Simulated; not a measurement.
**Geometry relaxation of K**

K (1 atom in the cell), computed with DFT, PBEsol, PAW with the program's default frozen-core files, scalar-relativistic, no spin polarisation.

The structure was built on a prototype by a generator; it need not be a known phase. It belongs to a series of runs on one base structure; here: bulk cell relaxed. Figures and captions count atoms from 1; the log counts them from 0 in places.

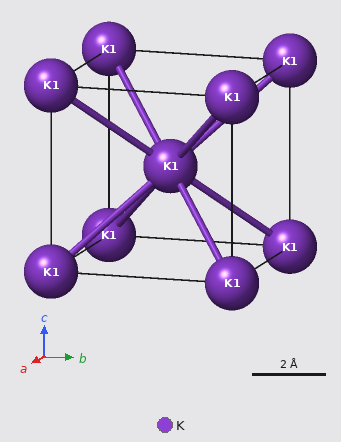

Figure 1. The starting structure (ball-and-stick view of the cell 2 times as large as that of the calculation, set on its symmetry axes, seen slightly off an axis; atoms are numbered from 1 in the order of the input). An atom can appear more than once, as a periodic image. Near neighbours in the periodic cell (some may lie outside the picture): K has 8 K at 4.52 Å.

**Input**
```yaml
crystal:
  lattice:
    - [-2.6125014308, 2.6125014308, 2.6125014308]
    - [2.6125014308, -2.6125014308, 2.6125014308]
    - [2.6125014308, 2.6125014308, -2.6125014308]
  atoms:
    - { symbol: K, position: [0.0, 0.0, 0.0] }
kpoints:
  mp_grid: { grid: [12, 12, 12] }
scf:
  occupations: { method: fermi_dirac, width: 0.1 }
hamiltonian:
  xc: pbesol
  pseudopotentials: { kind: paw }
output:
  forces: true
  stress: true
relax:
  f_tol: 0.005
  max_steps: 40
  cell: {}
```

Launched with:
```bash
dft run input.yaml --threads 1 --pin off --max-ram 3584MiB --backend cpu --events-out ev --progress --plain --runs-dir out
```

**What the program printed**
```
Engine: dft, x86_64-unknown-linux-gnu
Pseudopotentials: kind: paw
Pseudopotential: K, paw, valence charge 9, recommended cutoff 420 eV (normal), K.paw
Functional definition: PBEsol
  exchange = pbesol_x
  correlation = pbesol_c
Crystal: 1 atoms, lattice volume = 71.323 Å³
Basis set: ecut = 420 eV, 1433 PW (Γ), exchange–correlation on 64×64×64 points (8 copies of the dense FFT grid, shifted against one another)
Bands: 9, of which v1, the nominal top of the filled ones, is band 5 counted from 1 (4 counted from 0)
Symmetry: 48 space group operations
Space group: Im-3m (ITA 229), of the structure as read, at distance tolerance 4.1e-5 Å
k-points: 72 of 1728
Non-local potential: K, projectors of the file, l = 0: 3, l = 1: 2, l = 2: 2
PAW form: soft (Blöchl's): semilocal exchange-correlation on the pseudo side does not see the compensation charge
PAW frozen core: K, regenerated for the run's functional, and the local potential with it (the file was generated under x = pbe(κ = 0.804, μ = 0.2195149727645171), c = pbe(β = 0.06672455060314922))
PAW one-centre angular grid: K, 110 points (default); XC on 64 Gauss nodes
Initial density: superposition of atomic densities (neutral atoms: chi_scale 0, normalization atom), corrected by the library's trained network
Initial wavefunctions: pseudopotential atomic-orbital guess
Functional: x = pbesol(κ = 0.804, μ = 0.12345679012345678), c = pbesol(β = 0.046)
SCF iter   1: F=—  HF=-1516.040890 eV  |F-HF|=—  |Δ(HF+E_count)|=         —  Δρ=1.23e-3  dr2=5.89e-4  ethr=1.77e-3  ⟨swp⟩=5.1  Hψ=4714  notcnv=0
preconditioner: auto → Kerker (q_TF=auto, 1.932 Å⁻¹)  [metal: Δε(μ)=0.066 eV  Ē_g=4.105 eV  σ=0.100 eV  W_gap=0.16  n_scr=12 (ndim 8)  ℏωp=4.4 eV  f_vac=0.000  D(μ)=0.80/eV (n_scr^D=0)]
SCF iter   2: F=—  HF=-1516.040509 eV  |F-HF|=—  |Δ(HF+E_count)|=   3.80e-4  Δρ=5.23e-4  dr2=7.60e-5  ethr=6.55e-6  ⟨swp⟩=2.2  Hψ=1512  notcnv=0
SCF iter   3: F=—  HF=-1516.040513 eV  |F-HF|=—  |Δ(HF+E_count)|=   3.49e-6  Δρ=1.50e-4  dr2=1.03e-5  ethr=8.44e-7  ⟨swp⟩=1.8  Hψ=810  notcnv=0
SCF iter   4: F=—  HF=-1516.040514 eV  |F-HF|=—  |Δ(HF+E_count)|=   1.21e-6  Δρ=3.00e-5  dr2=5.57e-7  ethr=1.15e-7  ⟨swp⟩=2.5  Hψ=907  notcnv=0
iter 5 did not close the SCF: its close was put off for the readings that it lacked (scf_convergence_deferred on its scf_iter line)
SCF iter   5: F=-1516.040514 eV  HF=-1516.040514 eV  |F-HF|=8.53e-9  |Δ(HF+E_count)|=   4.89e-7  Δρ=3.02e-6  dr2=4.40e-9  ethr=6.19e-9  ⟨swp⟩=1.6  Hψ=701  notcnv=0
SCF iter   6: F=-1516.040514 eV  HF=-1516.040514 eV  |F-HF|=2.69e-10  |Δ(HF+E_count)|=   9.42e-9  Δρ=6.00e-7  dr2=2.74e-10  ethr=4.88e-11  ⟨swp⟩=1.0  Hψ=1922  notcnv=0
SCF 1 converged in 6 iterations: F = -1516.040514 eV  dr2 = 2.74e-10
  greatest PAW one-centre occupation: 0.987 electrons in one spin orbital (limit 2), on the K atom at site 0 (counted from 0), in its partial waves of l = 0
relax step   1: F+E_penalty+E_count = -1516.04051446 eV  Δ(F+E_penalty+E_count) = +0.000e0 eV  max|allowed force component| = 0.000e0 eV/Å  Δτ_max = 0.0000 Å  P = -0.011 GPa  Ω = 71.323 Å³  (6 SCF iters, dr2 threshold 1.00e-7 eV, accepted)
Initial density: handed on by an earlier stage of this run
Initial wavefunctions: pseudopotential atomic-orbital guess (no wavefunctions were taken with the density)
iter 1 solved again at ethr=1.74e-7 eV; its pass at ethr=3.10e-3 eV (dr2=1.56e-5 eV) is discarded
SCF iter   1: F=—  HF=-1516.040514 eV  |F-HF|=—  |Δ(HF+E_count)|=         —  Δρ=6.04e-7  dr2=2.65e-10  ethr=1.74e-7  ⟨swp⟩=3.4  Hψ=6761  notcnv=0
eigensolver tolerance schedule: the retry pair's looser diagonalisation over-reported the residual by 59126.53 of it (diagonalisation noise at an unbounded share of the residual, at the tolerance the schedule requests for it); recorded, not acted on — ethr = c·dr2/N_el stays at c = 1.0e-1
preconditioner: auto → Kerker (q_TF=auto, 1.932 Å⁻¹)  [metal: Δε(μ)=0.066 eV  Ē_g=4.099 eV  σ=0.100 eV  W_gap=0.16  n_scr=12 (ndim 8)  ℏωp=4.4 eV  f_vac=0.000  D(μ)=0.80/eV (n_scr^D=0)]
SCF iter   2: F=—  HF=-1516.040514 eV  |F-HF|=—  |Δ(HF+E_count)|=   1.57e-7  Δρ=4.61e-7  dr2=1.60e-10  ethr=2.94e-12  ⟨swp⟩=2.9  Hψ=1134  notcnv=0
SCF iter   3: F=—  HF=-1516.040514 eV  |F-HF|=—  |Δ(HF+E_count)|=  1.14e-10  Δρ=1.79e-7  dr2=3.25e-11  ethr=1.77e-12  ⟨swp⟩=1.5  Hψ=686  notcnv=0
SCF iter   4: F=—  HF=-1516.040514 eV  |F-HF|=—  |Δ(HF+E_count)|=  2.02e-11  Δρ=1.97e-7  dr2=1.10e-11  ethr=1.00e-12  ⟨swp⟩=1.1  Hψ=655  notcnv=0
SCF iter   5: F=-1516.040514 eV  HF=-1516.040514 eV  |F-HF|=0.00e0  |Δ(HF+E_count)|=  4.32e-12  Δρ=9.51e-9  dr2=1.09e-13  ethr=1.00e-12  ⟨swp⟩=4.2  Hψ=1953  notcnv=0
SCF 2 converged in 5 iterations: F = -1516.040514 eV  dr2 = 1.09e-13
relax step   2: F+E_penalty+E_count = -1516.04051446 eV  Δ(F+E_penalty+E_count) = -2.251e-11 eV  max|allowed force component| = 0.000e0 eV/Å  Δτ_max = 0.0000 Å  P = -0.011 GPa  Ω = 71.323 Å³  stress off target by 1.09e-2 GPa  SCF on the basis re-selected at this cell (its energy is not comparable with the rows above)  (5 SCF iters)
```

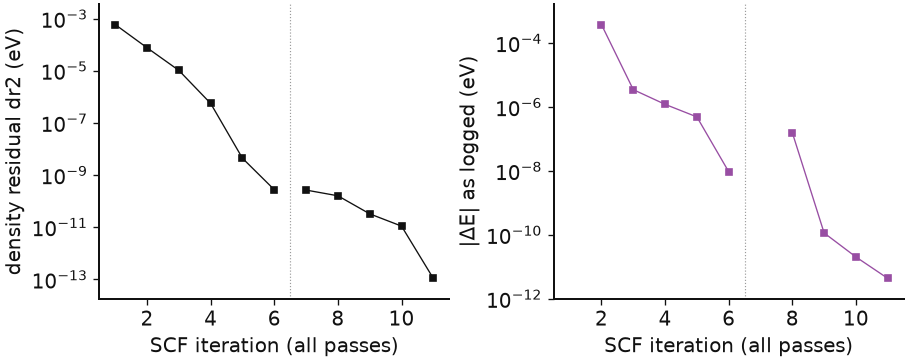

Figure 2. Convergence of the self-consistent field: density residual dr2 and size of the energy change against the SCF iteration. The dotted lines part the SCF passes of the relaxation: geometry steps, rejected trials and re-solves on a re-selected basis. The passes take 6 and 5 iterations.

```
basis re-selected at this cell: Δ(F+E_penalty+E_count) = -2.251e-11 eV, ΔP = +0.000 GPa vs the last step (what re-selecting the basis moved, of the pressure what is left beyond the Pulay correction that the steps carried, after the strain that the cell walked since its last selection, with what the two solves' SCF thresholds leave and, on support functions, any second-order correction that the steps lacked; it is no measure of the basis error at this ecutwfc). This SCF's stress stands 1.09e-2 GPa from its target on what of the cell is left free (relax.cell.stress_tol is 5.00e-2 GPa) and its largest allowed force component is 0.00e0 eV/Å (relax.f_tol is 5.00e-3 eV/Å): within both
SCF converged after 5 iterations
Free energy (F): -1516.040514 eV
Harris-Foulkes:  -1516.040514 eV  (|F-HF|=0.00e0)
Internal energy: -1516.014689 eV  (E = F + TS)
E sigma→0 (E₀):  -1516.027602 eV
Entropy (-TS):   -0.025826 eV (-25.826 meV/atom)
Fermi energy:    1.832845 eV
--- Per-component energies (eV) ---
  E_band       = -141.313077
  E_kinetic    = 251.965521
  E_local      = -747.842028  (includes V_loc(G=0)·N_el)
  E_nonlocal   = 13.820521
  E_hartree    = 265.922929
  E_xc         = -131.985684
  E_vxc        = -161.686697  (∫ρ·V_xc dr)
  E_paw        = -761.812914  (= ΣΔE_a)
  E_vpaw       = -29.416258  (= ΣTr[D̂ρ^β])
  E_aug_tail   = -0.000003  (compensation charges beyond the density's cutoff)
  E_ewald      = -406.190915
  E_core_change = 0.107885  (= ΣΔE_core)
  E_smearing   = -0.025826  (= −TS)
  E_closure    = 0.000000  (closes the sum)
  Σ components = -1516.040514   (vs F -1516.040514, Δ=0.00e0)
--- Forces (eV/Å), atoms counted from 1 ---
  atom   1  K     -0.00000000     0.00000000     0.00000000
  max |Σ_I F_I| component: 3.80e-32 eV/Å
--- Stress (GPa, compression-positive) ---
       -0.010890      -0.000000      -0.000000
       -0.000000      -0.010890       0.000000
        0.000000       0.000000      -0.010890
  P = ⅓ Tr σ = -0.0109 GPa (-0.109 kbar)
--- Relaxed structure (1 steps of the walk, 1 accepted, 1 SCFs on fresh bases) ---
  F+E_penalty+E_count = -1516.04051446 eV   max|allowed force component| = 0.000e0 eV/Å   (the final SCF, on the basis selected at the relaxed cell)
  cell:  # Å, volume = 71.3230 Å³
    - [-2.6125014308, 2.6125014308, 2.6125014308]
    - [2.6125014308, -2.6125014308, 2.6125014308]
    - [2.6125014308, 2.6125014308, -2.6125014308]
  atoms:
    - { symbol: K, position: [0.0, 0.0, 0.0] }
```

**Trajectory as extended XYZ (Å, eV, eV/Å), 2 frames, from step=1 to step=2**
```
1
Lattice="-2.6125 2.6125 2.6125 2.6125 -2.6125 2.6125 2.6125 2.6125 -2.6125" Properties=species:S:1:pos:R:3:forces:R:3 step=1 energy=-1516.04051 pressure_GPa=-0.01
K     0.0000    0.0000    0.0000    0.0000   0.0000   0.0000
1
Lattice="-2.6125 2.6125 2.6125 2.6125 -2.6125 2.6125 2.6125 2.6125 -2.6125" Properties=species:S:1:pos:R:3:forces:R:3 step=2 energy=-1516.04051 pressure_GPa=-0.01
K     0.0000    0.0000    0.0000    0.0000   0.0000   0.0000
```

**Summary**

```json
{"quantity": "outcome", "value": "converged"}
{"quantity": "space group (tolerance 0.01 Å)", "value": "Im-3m (229)"}
{"quantity": "electrons treated", "value": "9"}
{"quantity": "free energy", "value": "−1516.0405 eV"}
{"quantity": "Fermi energy", "value": "1.833 eV"}
{"quantity": "pressure", "value": "−0.01 GPa"}
{"quantity": "final volume", "value": "71.32 Å³"}
{"quantity": "largest force (length of the vector) at the end", "value": "under 0.001 eV/Å"}
{"quantity": "final cell", "value": "a = 4.525 Å, b = 4.525 Å, c = 4.525 Å, α = 109.47°, β = 109.47°, γ = 109.47°"}
{"quantity": "hardware", "value": "1 thread of AMD EPYC (Zen 5), 32 GiB of memory available, shared host"}
{"quantity": "wall time", "value": "1.4 s"}
{"quantity": "peak memory", "value": "0.4 GiB"}
```
